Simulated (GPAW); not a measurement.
# A 7-layer slab of Nb(110) in an electric field

Wanted: the out-of-plane polarisability of a 7-layer slab of Nb(110).

Main program and level: GPAW 26.7.0; GPAW, PAW setups; slab in vacuum, relaxation, in the first sound run; inputs show where later runs differ.

**1. Starting point**

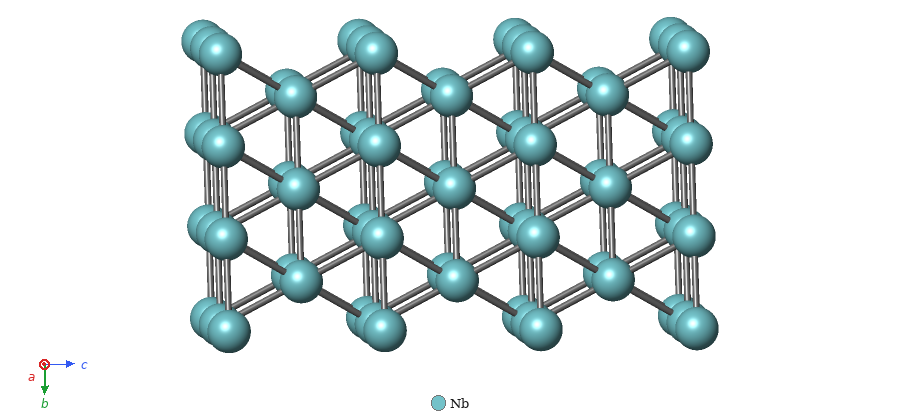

The cell as given, from the side, with the c axis across the page (niobium teal). 2×3×1 cells are drawn. Some periodic images of atoms are drawn too.

The cell holds 7 atoms: 7 Nb. Its edges and angles: a = 2.858 Å, b = 2.858 Å, c = 28.001 Å, α = 90.0°, β = 90.0°, γ = 70.5°. Vacuum lies along c.

Structure file:

```
Nb
1.0
     2.33345   -1.65000    0.00000
     2.33345    1.65000    0.00000
     0.00000    0.00000   28.00071
Nb
7
Direct
  0.00000 0.00000 0.24999
  0.50000 0.50000 0.33333
  0.00000 0.00000 0.41666
  0.50000 0.50000 0.50000
  0.00000 0.00000 0.58334
  0.50000 0.50000 0.66667
  0.00000 0.00000 0.75001
```

**2. Relaxation**

The atoms are relaxed first, since the surface dipole, and with it the work function, follows the positions of the outer layers. The lowest 3 atoms are held at bulk positions and keep their forces.

run.py

```python
import json
import numpy as np
from ase import Atoms
from ase.constraints import FixAtoms
from ase.optimize import BFGS
from gpaw import GPAW, PW

slab = Atoms(
    ['Nb', 'Nb', 'Nb', 'Nb', 'Nb', 'Nb', 'Nb'],
    positions=[
        [0.00000, 0.00000, 7.00000],
        [2.33345, 0.00000, 9.33345],
        [0.00000, 0.00000, 11.66690],
        [2.33345, 0.00000, 14.00036],
        [0.00000, 0.00000, 16.33381],
        [2.33345, 0.00000, 18.66726],
        [0.00000, 0.00000, 21.00071]],
    cell=[[2.33345, -1.65, 0.0], [2.33345, 1.65, 0.0], [0.0, 0.0, 28.00071]],
    pbc=[True, True, False])

slab.calc = GPAW(mode=PW(400), xc='PBE', kpts={'size': (12, 12, 1), 'gamma': True},
                 occupations={'name': 'fermi-dirac', 'width': 0.1}, nbands='160%',
                 convergence={'density': 1e-05}, maxiter=200,
                 poissonsolver={'dipolelayer': 'xy'},
                 symmetry={'tolerance': 1e-3, 'extra_ids': [1, 1, 1, 0, 0, 0, 0]}, txt='slab.txt')
result = {}
slab.set_constraint(FixAtoms([0, 1, 2]))
path = []
opt = BFGS(slab, maxstep=0.2)
opt.attach(lambda: path.append((slab.get_potential_energy(), slab.positions.tolist(), slab.get_forces().tolist())))
result['relaxed'] = bool(opt.run(fmax=0.03, steps=40))
result['path'] = path
energy = slab.get_potential_energy()
fermi = slab.calc.get_fermi_level()
v = slab.calc.get_electrostatic_potential().mean((0, 1)) - fermi
n = slab.calc.get_pseudo_density().mean((0, 1))
L = slab.cell[2, 2]
z = np.arange(len(v)) * L / len(v)
low, high = slab.positions[:, 2].min(), slab.positions[:, 2].max()
below, above = np.interp([low - 4.8, high + 4.8], z, v)
slopes = [np.interp(x, z, np.gradient(v, z)) for x in (low - 4.8, high + 4.8)]
eps = np.array([[slab.calc.get_eigenvalues(k, s) for k in range(len(slab.calc.get_ibz_k_points()))]
                for s in range(slab.calc.get_number_of_spins())]) - fermi
top, bottom = eps[eps < 0].max(), eps[eps > 0].min()
dipole = slab.get_dipole_moment()[2]
print(f'energy {energy:.4f} eV, Fermi level {fermi:.4f} eV, dipole {dipole:.5f} e A')
print(f'potential 4.8 A off the faces, from the Fermi level: lower {below:.4f} eV, upper {above:.4f} eV')
print(f'slope of the potential there: lower {slopes[0]:.5f}, upper {slopes[1]:.5f} eV/A')
print(f'nearest levels on the mesh: {top:.4f} and {bottom:.4f} eV')
print('magnetic moment', round(slab.get_magnetic_moment(), 3))
result.update(energy=energy, fermi=fermi, dipole=dipole, below=below, above=above, slopes=slopes, edges=[top, bottom],
              z=z.tolist(), v=v.tolist(), n=n.tolist(), positions=slab.positions.tolist(),
              forces=slab.get_forces(apply_constraint=False).tolist(), moments=slab.get_magnetic_moments().tolist())
json.dump(result, open('result.json', 'w'))
```

Started as:

```console
> OMP_NUM_THREADS=1 OPENBLAS_NUM_THREADS=1 python run.py
```

The log of the run:

```text
Step          Energy          fmax
BFGS:    0      -70.530992        0.385488
BFGS:    1      -70.534646        0.335003
BFGS:    2      -70.546669        0.096060
BFGS:    3      -70.546956        0.078288
BFGS:    4      -70.547162        0.061585
BFGS:    5      -70.547671        0.035176
BFGS:    6      -70.547789        0.028432
energy -70.3911 eV, Fermi level 4.9156 eV, dipole 0.00169 e A
potential 4.8 A off the faces, from the Fermi level: lower 4.5426 eV, upper 4.4996 eV
slope of the potential there: lower -0.00257, upper 0.00254 eV/A
nearest levels on the mesh: -0.0036 and 0.0022 eV
magnetic moment 0.0
```

Wall time 22 min (1 thread of Intel Xeon 6975P-C (Granite Rapids), shared host); peak memory 0.42 GiB.

Relaxation path:

```tsv
step	energy less that of the first step (eV)	largest force (eV/Å)
1	0.0000	0.3855
2	-0.0037	0.3350
3	-0.0157	0.0961
4	-0.0160	0.0783
5	-0.0162	0.0616
6	-0.0167	0.0352
7	-0.0169	0.0284
```

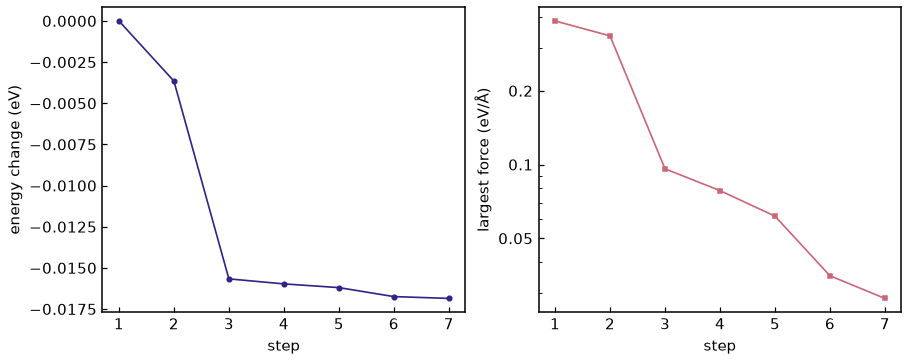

Energy and largest force along the relaxation.

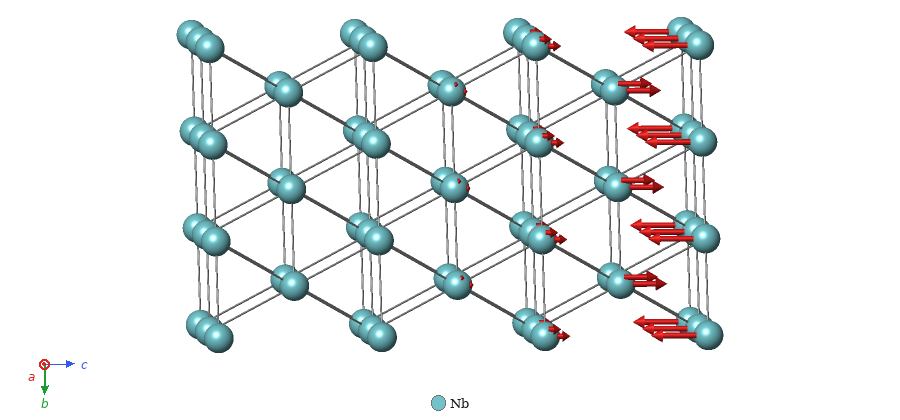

Displacements in the relaxation, exaggerated; the longest in the cell stands for 0.05 Å. 2×3×1 cells are drawn. Some periodic images of atoms are drawn too.

The atoms that moved most (Å):

```tsv
atom	dx	dy	dz	length
Nb7	0.000	0.000	-0.049	0.049
Nb6	0.000	0.000	0.037	0.037
Nb5	0.000	0.000	0.014	0.014
```

The relaxed structure:

```xyz
7
Lattice="2.3335 -1.6500 0.0000 2.3335 1.6500 0.0000 0.0000 0.0000 28.0007" Properties=species:S:1:pos:R:3
Nb    0.0000    0.0000    7.0000
Nb    2.3335    0.0000    9.3334
Nb    0.0000    0.0000   11.6669
Nb    2.3335    0.0000   14.0045
Nb    0.0000    0.0000   16.3477
Nb    2.3335    0.0000   18.7043
Nb    0.0000    0.0000   20.9518
```

Numbers from this step:

```yaml
dipole_along_the_normal: 0.001690 e·Å
levels_nearest_the_fermi_level_on_the_mesh: -0.003576, 0.002214 eV from the Fermi level
upper_work_function: 4.500 eV
lower_work_function: 4.543 eV
```

The electrostatic potential energy of an electron (without an applied field's), less the Fermi level, planar mean oscillates, so the rows of the table below give means over windows of 2.28 Å about each position, cut where the curve ends. Its maxima inside the range that stand out by 2 % of the span (Å: eV): 8.2: -1.10, 10.5: -1.16, 12.9: -1.13, 15.1: -1.10, 17.5: -0.978, 19.8: -1.82. Its minima: 6.9: -25.0, 9.3: -25.0, 11.7: -24.8, 14.0: -25.0, 16.4: -24.9, 18.7: -24.9, 20.9: -25.2.

Electrostatic potential energy of an electron (without an applied field's), less the Fermi level, planar mean against z; means over each step:

```tsv
z (Å)	electrostatic potential energy of an electron (without an applied field's), less the Fermi level, planar mean (eV)
1.14	4.54
3.42	4.49
5.70	-2.46
7.98	-11.2
10.26	-11.2
12.54	-11.2
14.82	-11.2
17.10	-11.1
19.38	-12.0
21.66	-9.26
23.94	4.31
26.22	4.50
```

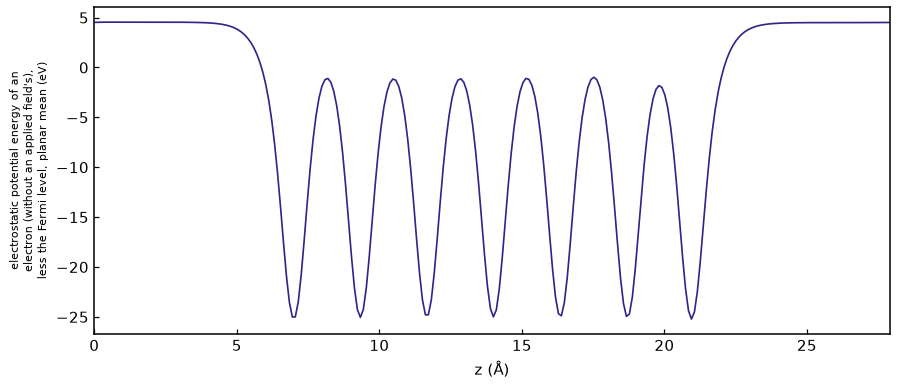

Electrostatic potential energy of an electron (without an applied field's), less the Fermi level, planar mean against z.

The pseudo valence density, planar mean oscillates, so the rows of the table below give means over windows of 2.28 Å about each position, cut where the curve ends. Its maxima inside the range that stand out by 2 % of the span (Å: e/Å³): 7.1: 1.55, 9.3: 1.56, 11.6: 1.55, 14.1: 1.50, 16.4: 1.56, 18.7: 1.55, 20.9: 1.57. Its minima: 8.1: 0.266, 10.6: 0.262, 12.9: 0.257, 15.1: 0.256, 17.6: 0.258, 19.9: 0.294.

Table of pseudo valence density, planar mean by z; means over each step:

```tsv
z (Å)	pseudo valence density, planar mean (e/Å³)
1.14	7.4e-6
3.42	0.00144
5.70	0.265
7.98	0.711
10.26	0.712
12.54	0.713
14.82	0.713
17.10	0.713
19.38	0.752
21.66	0.598
23.94	0.00527
26.22	3.0e-5
```

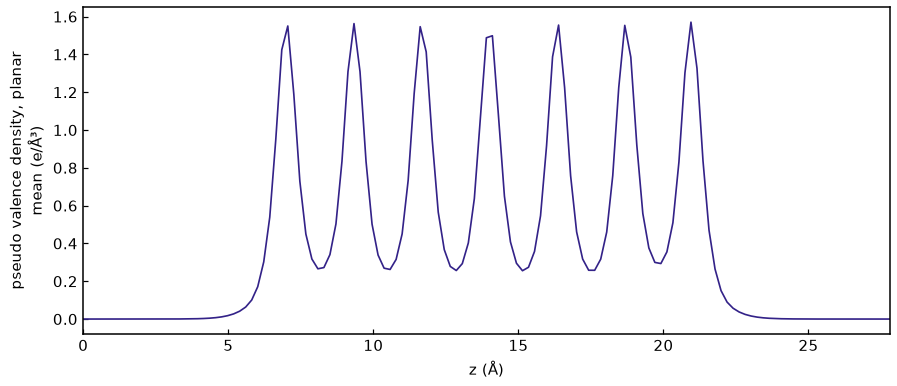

Pseudo valence density, planar mean, plotted against z.

The relaxation lowered the energy of the cell by 0.0169 eV (energies extrapolated to zero smearing; the optimiser's log prints free energies). The largest force left on a free atom is 0.028 eV/Å.

**3. Plane waves, PBE**

The work function is the vacuum plateau of the electrostatic potential less the Fermi level; a dipole layer lets the two faces have plateaus of their own.

This step: GPAW, PAW setups; slab in vacuum (GPAW 26.7.0).

Changes to run.py since step 2:

```diff
@@ -3,4 +3,2 @@
 from ase import Atoms
-from ase.constraints import FixAtoms
-from ase.optimize import BFGS
 from gpaw import GPAW, PW
@@ -13,6 +11,6 @@
         [0.00000, 0.00000, 11.66690],
-        [2.33345, 0.00000, 14.00036],
-        [0.00000, 0.00000, 16.33381],
-        [2.33345, 0.00000, 18.66726],
-        [0.00000, 0.00000, 21.00071]],
+        [2.33345, 0.00000, 14.00448],
+        [-0.00000, -0.00000, 16.34774],
+        [2.33345, 0.00000, 18.70429],
+        [-0.00000, -0.00000, 20.95182]],
     cell=[[2.33345, -1.65, 0.0], [2.33345, 1.65, 0.0], [0.0, 0.0, 28.00071]],
@@ -24,10 +22,4 @@
                  poissonsolver={'dipolelayer': 'xy'},
-                 symmetry={'tolerance': 1e-3, 'extra_ids': [1, 1, 1, 0, 0, 0, 0]}, txt='slab.txt')
+                 symmetry={'tolerance': 1e-3}, txt='slab.txt')
 result = {}
-slab.set_constraint(FixAtoms([0, 1, 2]))
-path = []
-opt = BFGS(slab, maxstep=0.2)
-opt.attach(lambda: path.append((slab.get_potential_energy(), slab.positions.tolist(), slab.get_forces().tolist())))
-result['relaxed'] = bool(opt.run(fmax=0.03, steps=40))
-result['path'] = path
 energy = slab.get_potential_energy()
```

The log of the run:

```text
energy -70.3911 eV, Fermi level 4.9155 eV, dipole 0.00183 e A
potential 4.8 A off the faces, from the Fermi level: lower 4.5425 eV, upper 4.4998 eV
slope of the potential there: lower -0.00256, upper 0.00256 eV/A
nearest levels on the mesh: -0.0036 and 0.0022 eV
magnetic moment 0.0
```

Elapsed: 6.1 min, on 1 thread; peak memory 0.41 GiB.

Numbers from this step:

- dipole along the normal: 0.001827 e·Å
- levels nearest the Fermi level on the mesh: -0.003630, 0.002217 eV from the Fermi level
- lower work function: 4.542 eV

The electrostatic potential energy of an electron (without an applied field's), less the Fermi level, planar mean oscillates, so the rows of the table below give means over windows of 2.28 Å about each position, cut where the curve ends. Its maxima inside the range that stand out by 2 % of the span (Å: eV): 8.2: -1.10, 10.5: -1.16, 12.9: -1.13, 15.1: -1.10, 17.5: -0.978, 19.8: -1.82. Its minima: 6.9: -25.0, 9.3: -25.0, 11.7: -24.8, 14.0: -25.0, 16.4: -24.9, 18.7: -24.9, 20.9: -25.2.

Table of electrostatic potential energy of an electron (without an applied field's), less the Fermi level, planar mean by z; means over each step:

(Unchanged from step 2.)

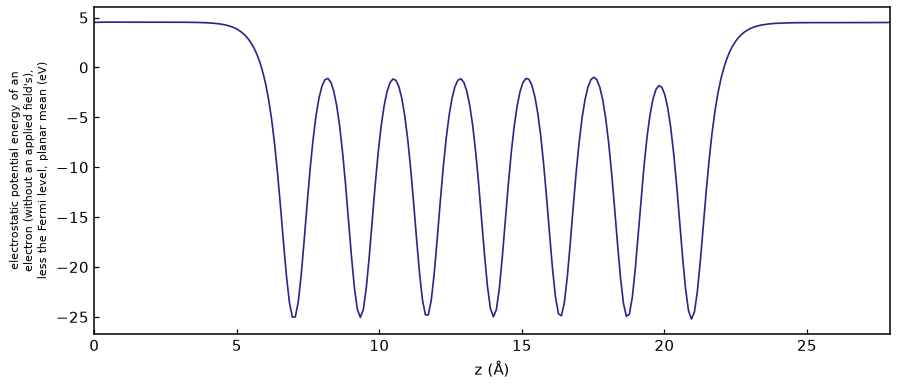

Electrostatic potential energy of an electron (without an applied field's), less the Fermi level, planar mean against z.

The pseudo valence density, planar mean oscillates, so the rows of the table below give means over windows of 2.28 Å about each position, cut where the curve ends. Its maxima inside the range that stand out by 2 % of the span (Å: e/Å³): 7.1: 1.55, 9.3: 1.56, 11.6: 1.55, 14.1: 1.50, 16.4: 1.56, 18.7: 1.55, 20.9: 1.57. Its minima: 8.1: 0.266, 10.6: 0.262, 12.9: 0.257, 15.1: 0.256, 17.6: 0.258, 19.9: 0.294.

Table of pseudo valence density, planar mean by z; means over each step:

```tsv
z (Å)	pseudo valence density, planar mean (e/Å³)
1.14	7.3e-6
3.42	0.00144
5.70	0.265
7.98	0.711
10.26	0.712
12.54	0.713
14.82	0.713
17.10	0.713
19.38	0.752
21.66	0.598
23.94	0.00527
26.22	3.0e-5
```

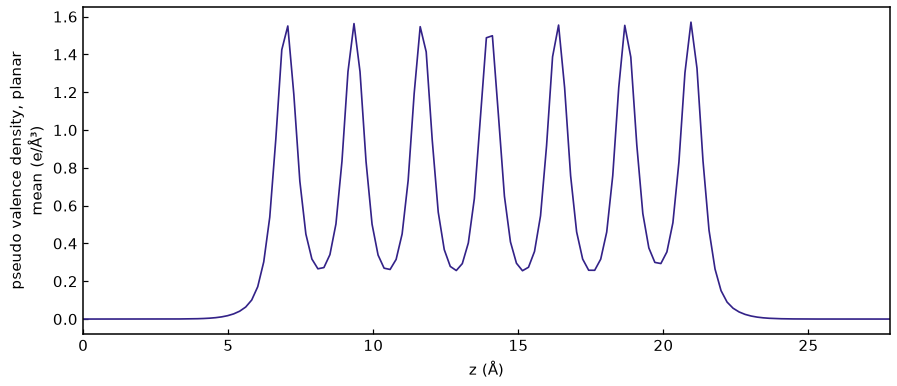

Pseudo valence density, planar mean against z.

Force by atom:

```tsv
atom	x (eV/Å)	y (eV/Å)	z (eV/Å)	size
Nb1	0.000	0.000	0.350	0.350
Nb2	0.000	0.000	-0.387	0.387
Nb3	0.000	0.000	0.032	0.032
Nb4	0.000	0.000	0.029	0.029
Nb5	0.000	0.000	-0.014	0.014
Nb6	0.000	0.000	0.006	0.006
Nb7	0.000	0.000	-0.018	0.018
```

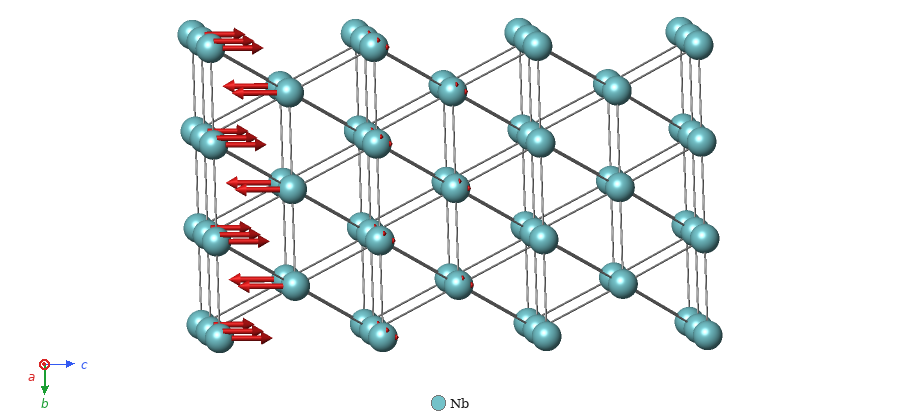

Force as arrows, the longest 0.387 eV/Å. 2×3×1 cells are drawn. Some periodic images of atoms are drawn too.

The potential is flat to 0.003 eV/Å where it is read, so the vacuum is wide enough.

**4. In a field**

A uniform field along the normal polarises the slab; the atoms stay fixed, so this is the electronic response alone.

Changes to run.py since step 3:

```diff
@@ -4,2 +4,3 @@
 from gpaw import GPAW, PW
+from gpaw.external import ConstantElectricField
 
@@ -22,2 +23,3 @@
                  poissonsolver={'dipolelayer': 'xy'},
+                 external=ConstantElectricField(-0.2, [0, 0, 1]),
                  symmetry={'tolerance': 1e-3}, txt='slab.txt')
```

The log of the run:

```text
energy -70.4062 eV, Fermi level 4.9162 eV, dipole -0.15378 e A
potential 4.8 A off the faces, from the Fermi level: lower 2.7127 eV, upper 6.3257 eV
slope of the potential there: lower -0.00210, upper 0.00392 eV/A
nearest levels on the mesh: -0.0020 and 0.0028 eV
magnetic moment 0.0
```

It took 11 min on 1 thread; peak memory 0.65 GiB.

This step gave:

| Item | Value |
| --- | --- |
| dipole along the normal | -0.1538 e·Å |
| levels nearest the Fermi level on the mesh | -0.002004, 0.002837 eV from the Fermi level |
| potential below the slab, the applied field's own ramp left out | 2.713 eV from the Fermi level |
| potential above the slab, the applied field's own ramp left out | 6.326 eV from the Fermi level |

The electrostatic potential energy of an electron (without an applied field's), less the Fermi level, planar mean oscillates, so the rows of the table below give means over windows of 2.33 Å about each position, cut where the curve ends. Its maxima inside the range that stand out by 2 % of the span (Å: eV): 8.2: -2.26, 10.5: -1.86, 12.9: -1.36, 15.1: -0.869, 17.5: -0.274, 19.8: -0.656, 26.7: 6.33. Its minima: 6.9: -26.4, 9.3: -26.0, 11.6: -25.3, 14.0: -25.0, 16.4: -24.4, 18.7: -24.0, 20.9: -23.8.

The electrostatic potential energy of an electron (without an applied field's), less the Fermi level, planar mean by z; means over each step:

```tsv
z (Å)	electrostatic potential energy of an electron (without an applied field's), less the Fermi level, planar mean (eV)
1.17	2.86
3.50	2.66
5.83	-5.79
8.16	-12.6
10.48	-12.1
12.82	-11.6
15.14	-11.0
17.48	-10.4
19.80	-11.3
22.13	-2.46
24.46	6.26
26.80	6.25
```

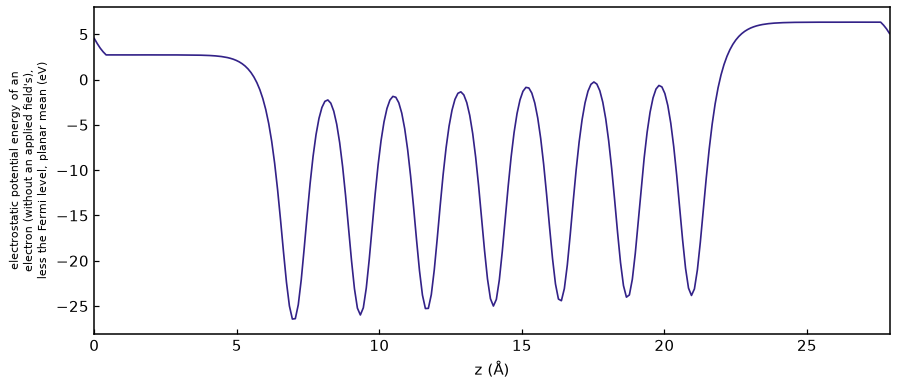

Electrostatic potential energy of an electron (without an applied field's), less the Fermi level, planar mean, plotted against z.

Force by atom:

```tsv
atom	x (eV/Å)	y (eV/Å)	z (eV/Å)	size
Nb1	0.000	0.000	0.353	0.353
Nb2	0.000	0.000	-0.392	0.392
Nb3	0.000	0.000	0.034	0.034
Nb4	0.000	0.000	0.028	0.028
Nb5	0.000	0.000	-0.013	0.013
Nb6	0.000	0.000	0.000	0.000
Nb7	0.000	0.000	-0.013	0.013
```

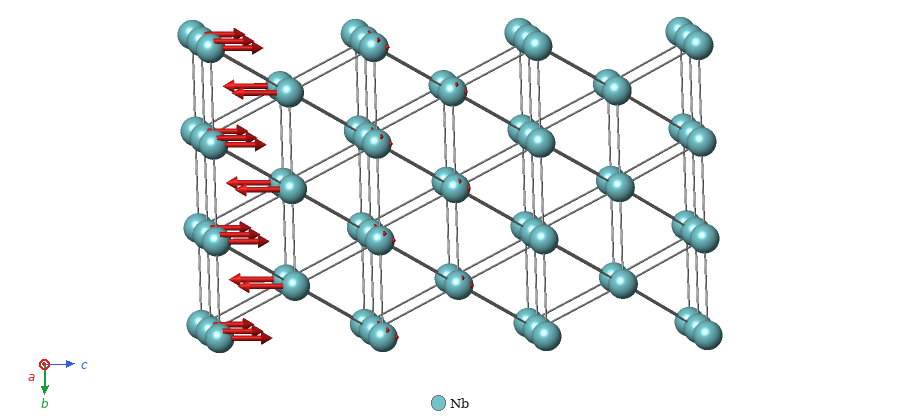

Force as arrows, the longest 0.392 eV/Å. 2×3×1 cells are drawn. Some periodic images of atoms are drawn too.

The dipole is now -0.154 e Å, against 0.0018 in the run without a field.

(Continued in part 2 of 2.)

[Logs are printed without paths, hosts, clocks, repeated set-up lines and the standing remarks that a program may print on its own settings, such as how far it seeks lower states.]

[Hosts, paths, dates, database ids (printed as entryN), source tags and the programs' standing remarks are cut or masked in the printed files.]
